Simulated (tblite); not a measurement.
## Geometry relaxation, with input and output: C$_{6}$H$_{13}$FOSi$_{2}$

- system: C$_{6}$H$_{13}$FOSi$_{2}$
- method: GFN2-xTB geometry optimisation, gas phase (tblite 0.8.0)

It belongs to a series of runs on one base structure; here: constitutional isomer.

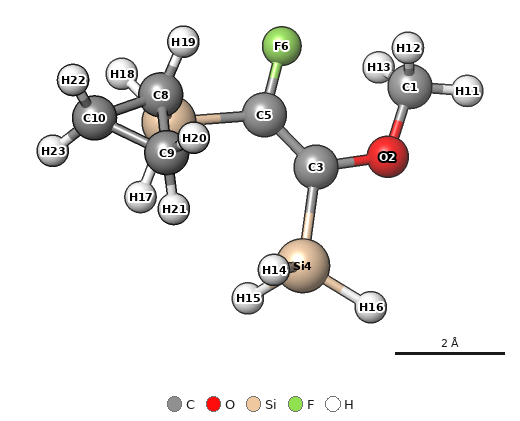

The input geometry (ball-and-stick view, seen at a tilt; atoms are numbered from 1 in the order of the input).

**The input**
```
{"job": {"kind": "relax", "xc": "GFN2-xTB", "basis": "xTB"}, "charge": 0, "multiplicity": 1}
C     -3.228500     1.888800    -0.470600
O     -2.801600     0.681500    -1.072800
C     -1.693900    -0.002000    -0.532800
Si    -1.363300    -1.566000    -1.544400
C     -0.974600     0.393600     0.544700
F     -1.319000     1.546200     1.169100
Si     0.506800    -0.414600     1.326200
C      2.117400     0.336900     0.695000
C      2.801700    -0.289700    -0.497600
C      3.394000    -0.430500     0.876900
H     -4.104900     2.244300    -1.040400
H     -2.465700     2.658700    -0.529400
H     -3.568700     1.730000     0.572100
H      0.059000    -1.578000    -1.985900
H     -1.594700    -2.752700    -0.671300
H     -2.248300    -1.653300    -2.715800
H      0.507400    -1.879000     1.081100
H      0.440800    -0.238300     2.801500
H      2.149300     1.413300     0.798700
H      3.296100     0.379200    -1.194800
H      2.391700    -1.174200    -0.959400
H      4.296100     0.141100     1.092600
H      3.398300    -1.408400     1.336400
```

The first line tells a small driver script what to run in tblite; the rest is the geometry in Å.

Hardware: 1 CPU thread, shared host.

Launch command:
```bash
OMP_NUM_THREADS=1 python <driver script> task.json out
```

**The program's output**
```
step      E/eV     max force
  0    -861.52055    1.730
  1    -861.60877    0.885
  2    -861.63145    0.402
  3    -861.64486    0.343
  4    -861.66188    0.283
  5    -861.66971    0.195
  6    -861.67586    0.155
  7    -861.67921    0.134
  8    -861.68327    0.123
  9    -861.68705    0.134
 10    -861.68998    0.119
 11    -861.69167    0.099
 12    -861.69285    0.082
 13    -861.69401    0.087
 14    -861.69515    0.087
 15    -861.69618    0.073
 16    -861.69718    0.089
 17    -861.69823    0.095
 18    -861.69915    0.058
 19    -861.69973    0.041
 20    -861.70007    0.038
 21    -861.70034    0.038
 22    -861.70067    0.044
 23    -861.70106    0.039
 24    -861.70142    0.040
 25    -861.70166    0.029
 26    -861.70178    0.020
 27    -861.70188    0.021
 28    -861.70197    0.025
 29    -861.70207    0.029
 30    -861.70215    0.023
 31    -861.70222    0.014
 32    -861.70228    0.019
 33    -861.70234    0.016
 34    -861.70238    0.013
 35    -861.70240    0.010
 36    -861.70242    0.009
```

**Trajectory as extended XYZ (Å, eV, eV/Å), 10 of the 37 frames kept, from step=0 to step=36**
```
23
Properties=species:S:1:pos:R:3:forces:R:3 step=0 energy=-861.52055
C    -3.2285    1.8888   -0.4706   -0.8040  -0.1430  -0.0480
O    -2.8016    0.6815   -1.0728    0.8830  -0.4770   0.5200
C    -1.6939   -0.0020   -0.5328   -0.5130   0.9430   0.2600
Si   -1.3633   -1.5660   -1.5444    0.2200  -0.4130   0.0530
C    -0.9746    0.3936    0.5447   -0.8030  -0.5850  -1.4160
F    -1.3190    1.5462    1.1691    0.1580   0.5550   0.6570
Si    0.5068   -0.4146    1.3262    0.4860  -0.7900   0.5830
C     2.1174    0.3369    0.6950   -0.4130  -0.5310  -0.0310
C     2.8017   -0.2897   -0.4976    0.3050   0.3560   0.3570
C     3.3940   -0.4305    0.8769    0.3580   0.3570  -0.3310
H    -4.1049    2.2443   -1.0404    0.3100  -0.3110   0.0160
H    -2.4657    2.6587   -0.5294    0.1400   0.0910   0.1250
H    -3.5687    1.7300    0.5721    0.2810   0.0960  -0.4100
H     0.0590   -1.5780   -1.9859   -0.3810   0.0370   0.0920
H    -1.5947   -2.7527   -0.6713    0.0480   0.3270  -0.2300
H    -2.2483   -1.6533   -2.7158    0.0900   0.1430   0.1980
H     0.5074   -1.8790    1.0811   -0.0590   0.2950  -0.0640
H     0.4408   -0.2383    2.8015   -0.0530   0.1050  -0.2900
H     2.1493    1.4133    0.7987    0.3190   0.0530  -0.1530
H     3.2961    0.3792   -1.1948   -0.0530  -0.1370   0.0640
H     2.3917   -1.1742   -0.9594   -0.1340   0.0730   0.0450
H     4.2961    0.1411    1.0926   -0.2010  -0.1520  -0.0280
H     3.3983   -1.4084    1.3364   -0.1850   0.1080   0.0320
23
Properties=species:S:1:pos:R:3:forces:R:3 step=4 energy=-861.66188
C    -3.2393    1.8821   -0.4791   -0.1090  -0.0250  -0.0470
O    -2.7929    0.6749   -1.0636    0.0450  -0.1430  -0.1000
C    -1.7152    0.0172   -0.5391    0.0400   0.0690   0.1190
Si   -1.3577   -1.5705   -1.5339   -0.1020   0.1900   0.0370
C    -0.9815    0.3808    0.5187    0.0110   0.0950   0.1040
F    -1.2897    1.5539    1.2078    0.1940  -0.2050   0.0190
Si    0.5061   -0.4468    1.3451    0.0100   0.0840  -0.1620
C     2.1037    0.3182    0.6960    0.0320  -0.0170   0.0100
C     2.8101   -0.2814   -0.4897   -0.0280   0.0450  -0.0440
C     3.4042   -0.4215    0.8661    0.0090   0.0500   0.0850
H    -4.0992    2.2155   -1.0586   -0.0030  -0.1150  -0.1120
H    -2.4708    2.6527   -0.5170    0.0780   0.0710  -0.0130
H    -3.5523    1.7346    0.5554   -0.0130  -0.0210   0.0530
H     0.0338   -1.5740   -1.9799    0.0640   0.0330  -0.0170
H    -1.5926   -2.7337   -0.6833   -0.0270  -0.0710   0.0830
H    -2.2407   -1.6379   -2.6964   -0.0350   0.1060   0.0380
H     0.5023   -1.8783    1.0709   -0.0370  -0.1810  -0.0780
H     0.4338   -0.2257    2.7898   -0.0720   0.0820   0.0700
H     2.1735    1.3977    0.7832    0.0360  -0.0200  -0.0400
H     3.2943    0.3769   -1.1942   -0.0040   0.0680  -0.0270
H     2.3860   -1.1580   -0.9494   -0.0620  -0.0800  -0.0350
H     4.2959    0.1422    1.0957    0.0000   0.0420   0.0260
H     3.3836   -1.3919    1.3346   -0.0270  -0.0550   0.0330
23
Properties=species:S:1:pos:R:3:forces:R:3 step=8 energy=-861.68327
C    -3.2444    1.8747   -0.4896    0.0470   0.0000   0.0050
O    -2.7895    0.6660   -1.0687    0.0160   0.0760   0.0670
C    -1.7135    0.0268   -0.5267    0.0770  -0.0550   0.0330
Si   -1.3644   -1.5518   -1.5204    0.0480  -0.1090  -0.0230
C    -0.9741    0.3825    0.5263    0.0520  -0.0380   0.0350
F    -1.2509    1.5392    1.2348   -0.0230   0.1050   0.0520
Si    0.5083   -0.4580    1.3349    0.0560  -0.0780   0.0590
C     2.1055    0.3140    0.6957    0.0030   0.0440  -0.0250
C     2.8102   -0.2797   -0.4924    0.0230  -0.0520   0.0050
C     3.4056   -0.4181    0.8699   -0.0040  -0.0560  -0.0460
H    -4.1008    2.1862   -1.0861    0.0110  -0.0110   0.0020
H    -2.4715    2.6509   -0.5178   -0.0730  -0.0600  -0.0770
H    -3.5499    1.7311    0.5513   -0.0520  -0.0290  -0.0720
H     0.0295   -1.5654   -1.9783   -0.0280   0.0360   0.0210
H    -1.5960   -2.7314   -0.6774   -0.0120   0.0510   0.0030
H    -2.2470   -1.6102   -2.6829   -0.0480   0.1020   0.0380
H     0.4937   -1.8998    1.0547   -0.0080   0.0400  -0.0110
H     0.4182   -0.2082    2.7857   -0.0310  -0.0070  -0.1190
H     2.1866    1.3915    0.7717   -0.0550   0.0560   0.0220
H     3.2905    0.3860   -1.1969   -0.0430  -0.0290   0.0290
H     2.3782   -1.1588   -0.9490    0.0490   0.0250  -0.0060
H     4.2954    0.1501    1.1024   -0.0430  -0.0210   0.0100
H     3.3754   -1.3908    1.3379    0.0400   0.0100  -0.0010
23
Properties=species:S:1:pos:R:3:forces:R:3 step=12 energy=-861.69285
C    -3.2449    1.8685   -0.4956   -0.0050  -0.0330  -0.0200
O    -2.7757    0.6629   -1.0614    0.0380  -0.0720  -0.0070
C    -1.6999    0.0252   -0.5123    0.0120   0.0010   0.0050
Si   -1.3636   -1.5528   -1.5163   -0.0080   0.0470   0.0210
C    -0.9621    0.3819    0.5408   -0.0100   0.0300   0.0030
F    -1.2340    1.5429    1.2519   -0.0270  -0.0100  -0.0460
Si    0.5198   -0.4705    1.3322   -0.0370   0.0360  -0.0210
C     2.1076    0.3167    0.6921   -0.0220  -0.0430   0.0180
C     2.8122   -0.2842   -0.4929   -0.0130   0.0280  -0.0090
C     3.4053   -0.4222    0.8673    0.0090   0.0300   0.0230
H    -4.0998    2.1692   -1.1002    0.0020  -0.0190  -0.0070
H    -2.4796    2.6464   -0.5334    0.0020   0.0400   0.0010
H    -3.5610    1.7239    0.5402   -0.0210   0.0150   0.0010
H     0.0276   -1.5543   -1.9753    0.0050  -0.0020  -0.0050
H    -1.6013   -2.7256   -0.6703   -0.0100  -0.0020  -0.0020
H    -2.2613   -1.5747   -2.6691   -0.0190   0.0590   0.0440
H     0.4883   -1.9077    1.0433    0.0250   0.0100  -0.0030
H     0.4042   -0.2007    2.7685    0.0160  -0.0310   0.0570
H     2.1812    1.3974    0.7703   -0.0270  -0.0640   0.0020
H     3.2828    0.3872   -1.1954    0.0340  -0.0110  -0.0240
H     2.3817   -1.1606   -0.9531    0.0180  -0.0090  -0.0050
H     4.2885    0.1505    1.1073    0.0340  -0.0070  -0.0120
H     3.3791   -1.3924    1.3405    0.0050   0.0080  -0.0130
23
Properties=species:S:1:pos:R:3:forces:R:3 step=16 energy=-861.69718
C    -3.2437    1.8595   -0.5027   -0.0190   0.0290   0.0020
O    -2.7655    0.6517   -1.0584   -0.0560   0.0680  -0.0110
C    -1.6896    0.0234   -0.5042   -0.0330   0.0290  -0.0030
Si   -1.3621   -1.5473   -1.5103    0.0130  -0.0180  -0.0010
C    -0.9577    0.3877    0.5479   -0.0060   0.0080  -0.0050
F    -1.2359    1.5486    1.2504   -0.0270   0.0500   0.0090
Si    0.5168   -0.4718    1.3333    0.0220  -0.0230   0.0630
C     2.1048    0.3084    0.6930    0.0210   0.0200  -0.0150
C     2.8124   -0.2826   -0.4940    0.0360  -0.0370  -0.0090
C     3.4069   -0.4194    0.8676    0.0220  -0.0280  -0.0160
H    -4.0983    2.1544   -1.1099   -0.0070  -0.0390  -0.0490
H    -2.4872    2.6488   -0.5413   -0.0090  -0.0440   0.0050
H    -3.5705    1.7237    0.5317    0.0250  -0.0080  -0.0070
H     0.0264   -1.5497   -1.9749    0.0120  -0.0170  -0.0140
H    -1.6062   -2.7214   -0.6687   -0.0020  -0.0150  -0.0060
H    -2.2739   -1.5404   -2.6502   -0.0190   0.0290   0.0070
H     0.4924   -1.9069    1.0374    0.0020  -0.0080   0.0000
H     0.4024   -0.2073    2.7718    0.0210  -0.0360   0.0380
H     2.1704    1.3869    0.7712   -0.0060   0.0400   0.0090
H     3.2869    0.3844   -1.1993   -0.0040   0.0150   0.0170
H     2.3898   -1.1624   -0.9555    0.0080  -0.0170   0.0030
H     4.2934    0.1493    1.1065   -0.0050   0.0220  -0.0100
H     3.3832   -1.3906    1.3378    0.0090  -0.0190  -0.0050
23
Properties=species:S:1:pos:R:3:forces:R:3 step=20 energy=-861.70007
C    -3.2484    1.8576   -0.5083   -0.0170  -0.0020  -0.0120
O    -2.7649    0.6516   -1.0586    0.0210  -0.0170   0.0000
C    -1.6886    0.0273   -0.4994    0.0110  -0.0050   0.0100
Si   -1.3600   -1.5441   -1.5062   -0.0110   0.0100  -0.0020
C    -0.9569    0.3945    0.5526   -0.0060   0.0010   0.0160
F    -1.2420    1.5596    1.2491    0.0190  -0.0080   0.0100
Si    0.5175   -0.4733    1.3421   -0.0010   0.0230  -0.0200
C     2.1064    0.3045    0.6918   -0.0010  -0.0010   0.0100
C     2.8177   -0.2863   -0.4954   -0.0140   0.0060   0.0070
C     3.4117   -0.4208    0.8656   -0.0020   0.0020   0.0040
H    -4.1000    2.1388   -1.1254   -0.0240   0.0190  -0.0090
H    -2.4925    2.6455   -0.5459   -0.0040   0.0130  -0.0120
H    -3.5737    1.7227    0.5260   -0.0160   0.0020   0.0000
H     0.0276   -1.5508   -1.9775   -0.0200  -0.0180  -0.0030
H    -1.6098   -2.7218   -0.6695    0.0080   0.0020  -0.0190
H    -2.2857   -1.5118   -2.6353    0.0060  -0.0030   0.0010
H     0.4958   -1.9072    1.0341   -0.0140   0.0120   0.0120
H     0.4065   -0.2202    2.7841    0.0220  -0.0300   0.0050
H     2.1626    1.3849    0.7729    0.0340  -0.0070  -0.0160
H     3.2897    0.3847   -1.1990   -0.0120  -0.0020   0.0150
H     2.3975   -1.1675   -0.9570    0.0110  -0.0010   0.0040
H     4.2961    0.1521    1.1035   -0.0110   0.0010  -0.0030
H     3.3886   -1.3929    1.3349    0.0210   0.0020  -0.0010
23
Properties=species:S:1:pos:R:3:forces:R:3 step=24 energy=-861.70142
C    -3.2546    1.8567   -0.5145    0.0200  -0.0100   0.0000
O    -2.7617    0.6503   -1.0587   -0.0130   0.0100   0.0050
C    -1.6860    0.0290   -0.4940   -0.0140   0.0170   0.0050
Si   -1.3617   -1.5405   -1.5046   -0.0030   0.0100   0.0110
C    -0.9575    0.3977    0.5596    0.0080  -0.0020  -0.0010
F    -1.2396    1.5644    1.2531   -0.0080   0.0060   0.0070
Si    0.5184   -0.4701    1.3441    0.0050  -0.0230   0.0220
C     2.1079    0.3032    0.6936    0.0010   0.0010   0.0020
C     2.8173   -0.2878   -0.4937    0.0070  -0.0030  -0.0070
C     3.4135   -0.4216    0.8655    0.0040   0.0080   0.0180
H    -4.1065    2.1349   -1.1355    0.0280  -0.0110   0.0260
H    -2.4987    2.6458   -0.5519   -0.0310   0.0090  -0.0100
H    -3.5799    1.7227    0.5210   -0.0200   0.0090  -0.0310
H     0.0226   -1.5571   -1.9803    0.0110  -0.0040  -0.0110
H    -1.6094   -2.7220   -0.6756   -0.0050  -0.0170   0.0060
H    -2.2905   -1.4982   -2.6286   -0.0130  -0.0060  -0.0260
H     0.4927   -1.9036    1.0359   -0.0130   0.0030  -0.0040
H     0.4158   -0.2360    2.7906    0.0140  -0.0060  -0.0080
H     2.1699    1.3834    0.7691    0.0140   0.0020   0.0020
H     3.2874    0.3855   -1.1948    0.0040   0.0130  -0.0210
H     2.4037   -1.1708   -0.9564   -0.0180  -0.0100   0.0010
H     4.2949    0.1551    1.1016    0.0230   0.0110   0.0060
H     3.3974   -1.3939    1.3336    0.0000  -0.0050   0.0090
23
Properties=species:S:1:pos:R:3:forces:R:3 step=28 energy=-861.70197
C    -3.2552    1.8560   -0.5167   -0.0120   0.0090   0.0010
O    -2.7616    0.6505   -1.0582    0.0140  -0.0050   0.0070
C    -1.6861    0.0308   -0.4913    0.0080  -0.0110  -0.0010
Si   -1.3633   -1.5387   -1.5037   -0.0030  -0.0070  -0.0070
C    -0.9569    0.3992    0.5624    0.0010   0.0010   0.0000
F    -1.2396    1.5665    1.2556   -0.0050  -0.0070  -0.0010
Si    0.5196   -0.4708    1.3466    0.0030   0.0070  -0.0140
C     2.1092    0.3026    0.6944    0.0080  -0.0010   0.0020
C     2.8186   -0.2888   -0.4934    0.0030   0.0030   0.0030
C     3.4156   -0.4210    0.8667    0.0110   0.0010  -0.0070
H    -4.1065    2.1322   -1.1369   -0.0160  -0.0020  -0.0190
H    -2.5044    2.6484   -0.5556    0.0070   0.0150   0.0010
H    -3.5854    1.7240    0.5163   -0.0050   0.0030   0.0160
H     0.0212   -1.5600   -1.9828   -0.0090   0.0030  -0.0010
H    -1.6100   -2.7239   -0.6776   -0.0060   0.0040  -0.0030
H    -2.2931   -1.4945   -2.6291    0.0060  -0.0050   0.0020
H     0.4891   -1.9029    1.0357   -0.0090  -0.0110  -0.0090
H     0.4218   -0.2428    2.7931    0.0080   0.0030   0.0110
H     2.1745    1.3829    0.7683   -0.0050  -0.0030   0.0070
H     3.2863    0.3864   -1.1956   -0.0030  -0.0120  -0.0040
H     2.4037   -1.1723   -0.9552   -0.0020   0.0070   0.0090
H     4.2971    0.1572    1.1018    0.0030  -0.0040   0.0020
H     3.4008   -1.3939    1.3346    0.0010   0.0100   0.0040
23
Properties=species:S:1:pos:R:3:forces:R:3 step=32 energy=-861.70228
C    -3.2576    1.8573   -0.5179   -0.0010  -0.0030  -0.0010
O    -2.7595    0.6509   -1.0560   -0.0050   0.0100   0.0010
C    -1.6843    0.0303   -0.4892   -0.0010   0.0080   0.0000
Si   -1.3649   -1.5389   -1.5042    0.0000   0.0070   0.0050
C    -0.9555    0.4000    0.5644    0.0050  -0.0110   0.0010
F    -1.2412    1.5666    1.2572   -0.0020  -0.0070  -0.0050
Si    0.5214   -0.4713    1.3469    0.0040  -0.0060   0.0070
C     2.1120    0.3021    0.6955   -0.0020   0.0040   0.0060
C     2.8204   -0.2890   -0.4927   -0.0060   0.0000   0.0010
C     3.4193   -0.4202    0.8664   -0.0040   0.0010   0.0070
H    -4.1087    2.1287   -1.1418    0.0050  -0.0060  -0.0030
H    -2.5086    2.6528   -0.5579   -0.0120  -0.0120   0.0080
H    -3.5905    1.7261    0.5149    0.0070   0.0100  -0.0050
H     0.0183   -1.5611   -1.9852    0.0010   0.0030  -0.0020
H    -1.6123   -2.7246   -0.6795   -0.0070   0.0010   0.0010
H    -2.2942   -1.4929   -2.6294   -0.0020  -0.0040  -0.0020
H     0.4842   -1.9041    1.0330   -0.0010   0.0140  -0.0040
H     0.4284   -0.2470    2.7959    0.0050   0.0000  -0.0160
H     2.1764    1.3823    0.7697   -0.0050   0.0050   0.0050
H     3.2852    0.3846   -1.1978    0.0070  -0.0020  -0.0010
H     2.4030   -1.1722   -0.9522    0.0010  -0.0080   0.0020
H     4.3003    0.1582    1.1025    0.0050   0.0010  -0.0060
H     3.4037   -1.3917    1.3365    0.0070  -0.0050   0.0010
23
Properties=species:S:1:pos:R:3:forces:R:3 step=36 energy=-861.70242
C    -3.2588    1.8576   -0.5184    0.0010  -0.0020   0.0000
O    -2.7589    0.6518   -1.0551    0.0000  -0.0070  -0.0030
C    -1.6837    0.0308   -0.4888   -0.0010  -0.0030  -0.0040
Si   -1.3657   -1.5383   -1.5041    0.0000  -0.0010  -0.0030
C    -0.9546    0.3988    0.5652   -0.0060   0.0030  -0.0020
F    -1.2421    1.5652    1.2572    0.0030   0.0000   0.0060
Si    0.5228   -0.4719    1.3472   -0.0020   0.0050  -0.0070
C     2.1130    0.3026    0.6967    0.0010   0.0010  -0.0010
C     2.8204   -0.2891   -0.4920    0.0020  -0.0030   0.0030
C     3.4203   -0.4196    0.8671    0.0010   0.0000   0.0000
H    -4.1091    2.1265   -1.1443   -0.0010   0.0000   0.0020
H    -2.5112    2.6535   -0.5574    0.0040   0.0050  -0.0020
H    -3.5916    1.7286    0.5145   -0.0050  -0.0010   0.0020
H     0.0173   -1.5608   -1.9862   -0.0010   0.0020   0.0010
H    -1.6145   -2.7244   -0.6801   -0.0040   0.0040   0.0000
H    -2.2946   -1.4934   -2.6299   -0.0010  -0.0010   0.0010
H     0.4821   -1.9030    1.0308    0.0030  -0.0040  -0.0050
H     0.4317   -0.2480    2.7951    0.0010   0.0020   0.0060
H     2.1760    1.3828    0.7715    0.0000   0.0010   0.0010
H     3.2857    0.3831   -1.1985    0.0010  -0.0030   0.0070
H     2.4029   -1.1732   -0.9502    0.0020  -0.0020   0.0040
H     4.3021    0.1585    1.1017   -0.0020   0.0010  -0.0060
H     3.4059   -1.3912    1.3375    0.0040   0.0000  -0.0010
```

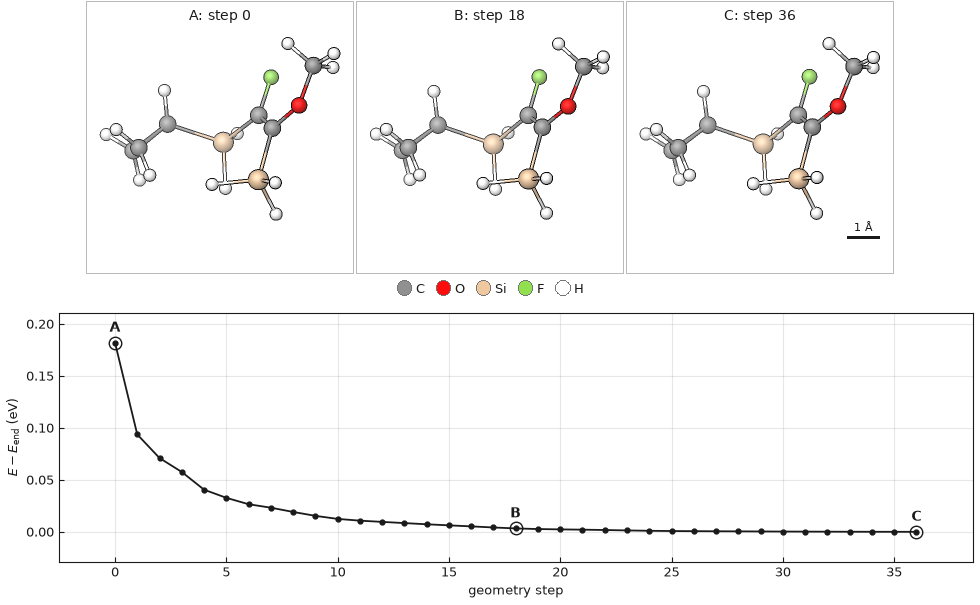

Frames of the relaxation (ball-and-stick view, seen at a tilt) above the curves, on which the letters mark them (steps are counted from 0).

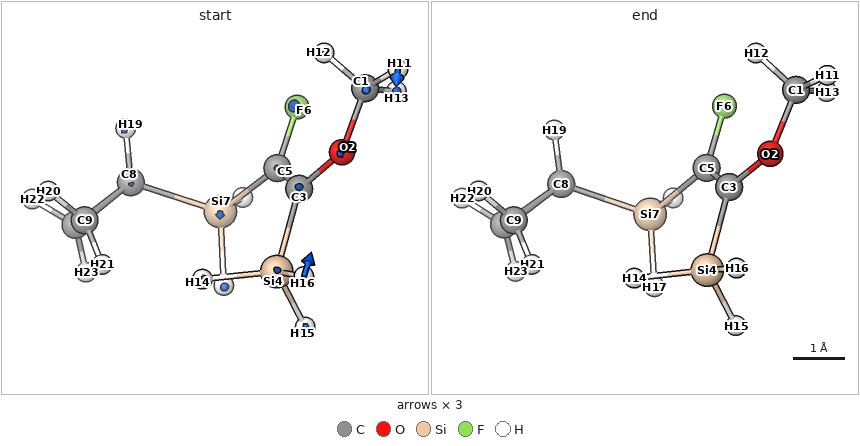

Before (left) and after (right) the relaxation, at one scale (ball-and-stick view, seen at a tilt). The blue arrows give the displacements, magnified 3 times. H16 moves most after the best rigid fit: 0.19 Å. Largest moves by element: H 0.19 Å, F 0.12 Å, C 0.06 Å, Si 0.06 Å, O 0.05 Å. Distances before and after: O2–C3 1.409 → 1.365 Å, C5–F6 1.355 → 1.386 Å, Si4–H15 1.491 → 1.466 Å, C5–Si7 1.860 → 1.885 Å. Among the angles that change: C3–Si4–H16 111.7° → 106.3°, H17–Si7–H18 106.3° → 111.1°, O2–C3–C5 125.5° → 129.3°. Over 36 geometry steps the energy falls by 0.182 eV. The largest force component goes from 1.4 to 0.007 eV/Å. (Atoms are counted from 1 in the order of the input.)

**Summary**

| quantity | value |
| --- | --- |
| outcome | converged |
| total energy | −861.7024 eV |
| peak memory | 0.18 GiB |

Run time: the GFN2-xTB geometry optimisation behind this (23 atoms in its input) took 0.41 s (wall time) on one thread of Arm Neoverse V1. The machine was shared, so the time is rough.
